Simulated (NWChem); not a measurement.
# Energy and gradient calculation of SnH3O (part 1 of 2)

- system: SnH3O, multiplicity 2
- method: M06-2X/SBKJC-VDZ, UKS, core potentials SBKJC-VDZ (NWChem 7.3.0)

The geometry comes from this level: PBE0-D4/def2-TZVP.

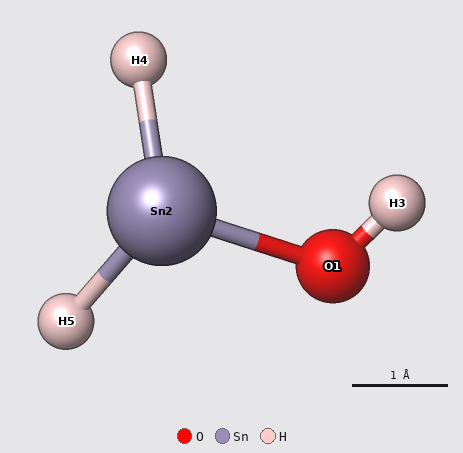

*The input geometry (ball-and-stick view, seen on its broad side; atoms are numbered from 1 in the order of the input). Sticks mark near contacts.*

Bond lengths as drawn: H–O 0.96 Å, H–Sn 1.72 to 1.73 Å and O–Sn 1.98 Å.

Input:
```
start m1
title "H3OSn gradient"
memory total 2200 mb
geometry units angstroms noautosym nocenter noautoz
   O        0.707400      -0.732900       0.861900
   Sn       0.104500       0.308800      -0.705500
   H        0.368600      -1.631300       0.873200
   H       -1.606800       0.061300      -0.845900
   H        0.476300       1.920400      -0.224900
end
basis spherical bse
   * library SBKJC-VDZ
end
ecp bse
   O library SBKJC-VDZ
   Sn library SBKJC-VDZ
end
dft
   xc m06-2x
   mult 2
   grid fine
   convergence energy 1e-08
   maxiter 100
   mulliken
   noprint "final vectors analysis"
end
task dft gradient
```

Launched with:
```bash
nwchem m1.nw > m1.out
```

Output:
```
Northwest Computational Chemistry Package (NWChem) 7.3.0
             --------------------------------------------------------

           Job information
           ---------------

    nwchem branch   = 7.3.0
    use scalapack   = T
    input           = m1.nw
    prefix          = m1.
    data base       = ./m1.db
    status          = startup
    nproc           =        1

           Memory information
           ------------------

    heap     =     72089594 doubles =      550.0 Mbytes
    stack    =     72089599 doubles =      550.0 Mbytes
    global   =    144179200 doubles =     1100.0 Mbytes (distinct from heap & stack)
    total    =    288358393 doubles =     2200.0 Mbytes
    verify   = yes
    hardfail = no

           Directory information
           ---------------------

  0 permanent = .
  0 scratch   = .

                                NWChem Input Module
                                -------------------

                                  H3OSn gradient
                                  --------------

 Scaling coordinates for geometry "geometry" by  1.889725989
 (inverse scale =  0.529177249)

                             Geometry "geometry" -> ""
                             -------------------------

 Output coordinates in angstroms (scale by  1.889725989 to convert to a.u.)

  No.       Tag          Charge          X              Y              Z
 ---- ---------------- ---------- -------------- -------------- --------------
    1 O                    8.0000     0.70740000    -0.73290000     0.86190000
    2 Sn                  50.0000     0.10450000     0.30880000    -0.70550000
    3 H                    1.0000     0.36860000    -1.63130000     0.87320000
    4 H                    1.0000    -1.60680000     0.06130000    -0.84590000
    5 H                    1.0000     0.47630000     1.92040000    -0.22490000

      Atomic Mass
      -----------

      O                 15.994910
      Sn               117.901800
      H                  1.007825

 Effective nuclear repulsion energy (a.u.)     156.0400462230

            Nuclear Dipole moment (a.u.)
            ----------------------------
        X                 Y               Z
 ---------------- ---------------- ----------------
    19.1283733742    18.7596878338   -54.0034554660

            XYZ format geometry
            -------------------
     5
 geometry
 O                     0.70740000    -0.73290000     0.86190000
 Sn                    0.10450000     0.30880000    -0.70550000
 H                     0.36860000    -1.63130000     0.87320000
 H                    -1.60680000     0.06130000    -0.84590000
 H                     0.47630000     1.92040000    -0.22490000

 ==============================================================================
                                internuclear distances
 ------------------------------------------------------------------------------
       center one      |      center two      | atomic units |  angstroms
 ------------------------------------------------------------------------------
    2 Sn               |   1 O                |     3.73448  |     1.97620
    3 H                |   1 O                |     1.81457  |     0.96023
    4 H                |   2 Sn               |     3.27829  |     1.73480
    5 H                |   2 Sn               |     3.25476  |     1.72234
 ------------------------------------------------------------------------------
                         number of included internuclear distances:          4
 ==============================================================================

 ==============================================================================
                                 internuclear angles
 ------------------------------------------------------------------------------
        center 1       |       center 2       |       center 3       |  degrees
 ------------------------------------------------------------------------------
    2 Sn               |   1 O                |   3 H                |   113.26
    1 O                |   2 Sn               |   4 H                |   106.85
    1 O                |   2 Sn               |   5 H                |   101.89
    4 H                |   2 Sn               |   5 H                |   111.66
 ------------------------------------------------------------------------------
                            number of included internuclear angles:          4
 ==============================================================================

 Summary of "ao basis" -> "" (spherical)
 ------------------------------------------------------------------------------
       Tag                 Description            Shells   Functions and Types
 ---------------- ------------------------------  ------  ---------------------
 *                         SBKJC-VDZ                  on all atoms

                 ECP       "ecp basis" -> "" (cartesian)
                -----
  [basis functions not shown]

                                 NWChem DFT Module
                                 -----------------

                                  H3OSn gradient

                      Basis "ao basis" -> "ao basis" (spherical)
                      -----
  [basis functions not shown]

 Summary of "ao basis" -> "ao basis" (spherical)
 ------------------------------------------------------------------------------
       Tag                 Description            Shells   Functions and Types
 ---------------- ------------------------------  ------  ---------------------
 O                         SBKJC-VDZ                 4        8   2s2p
 Sn                        SBKJC-VDZ                 4        8   2s2p
 H                         SBKJC-VDZ                 2        2   2s

 Summary of "ao basis" -> "ao basis" (spherical)
 ------------------------------------------------------------------------------
       Tag                 Description            Shells   Functions and Types
 ---------------- ------------------------------  ------  ---------------------
 O                         SBKJC-VDZ                 4        8   2s2p
 Sn                        SBKJC-VDZ                 4        8   2s2p
 H                         SBKJC-VDZ                 2        2   2s

  Caching 1-el integrals
  itol2e modified to match energy
  convergence criterion.
  tol_rho modified to match energy
  convergence criterion.

            General Information
            -------------------
          SCF calculation type: DFT
          Wavefunction type:  spin polarized.
          No. of atoms     :     5
          No. of electrons :    13
           Alpha electrons :     7
            Beta electrons :     6
          Charge           :     0
          Spin multiplicity:     2
          Use of symmetry is: off; symmetry adaption is: off
          Maximum number of iterations: 100
          AO basis - number of functions:    22
                     number of shells:    14
          Convergence on energy requested:  1.00D-08
          Convergence on density requested:  1.00D-05
          Convergence on gradient requested:  5.00D-04

              XC Information
              --------------
                       M06-2X Method XC Functional
                     Hartree-Fock (Exact) Exchange  0.540
                        M06-2X Exchange Functional  1.000
                      M06-2X Correlation Potential  1.000

             Grid Information
             ----------------
          Grid used for XC integration:  fine
          Radial quadrature: Mura-Knowles
          Angular quadrature: Lebedev.
          Tag              B.-S. Rad. Rad. Pts. Rad. Cut. Ang. Pts.
          ---              ---------- --------- --------- ---------
          O                   0.60       70           8.0       590
          Sn                  1.45      141           8.0       974
          H                   0.35       60          10.0       590
          Grid pruning is: on
          Number of quadrature shells:   391
          Spatial weights used:  Erf1

          Convergence Information
          -----------------------
          Convergence aids based upon iterative change in
          total energy or number of iterations.
          Levelshifting, if invoked, occurs when the
          HOMO/LUMO gap drops below (HL_TOL):  1.00D-02
          DIIS, if invoked, will attempt to extrapolate
          using up to (NFOCK): 10 stored Fock matrices.

                    Damping( 0%)  Levelshifting(0.5)       DIIS
                  --------------- ------------------- ---------------
          dE  on:    start            ASAP                start
          dE off:    2 iters        100 iters           100 iters

      Screening Tolerance Information
      -------------------------------
          Density screening/tol_rho:  1.00D-11
          AO Gaussian exp screening on grid/accAOfunc:  18
          CD Gaussian exp screening on grid/accCDfunc:  20
          XC Gaussian exp screening on grid/accXCfunc:  20
          Schwarz screening/accCoul:  1.00D-09

      Superposition of Atomic Density Guess
      -------------------------------------

 Sum of atomic energies:         -21.88044492

      Non-variational initial energy
      ------------------------------

 Total energy =     -20.083615
 1-e energy   =     -63.060294
 2-e energy   =      27.287909
 HOMO         =      -0.147075
 LUMO         =       0.010281

   Time after variat. SCF:      0.1
```

Cost: the NWChem run behind this (5 atoms in its input) took 5.4 s (wall time) on one thread of Intel Xeon 6975P-C (Granite Rapids). The host was shared with other jobs, which can slow a run.
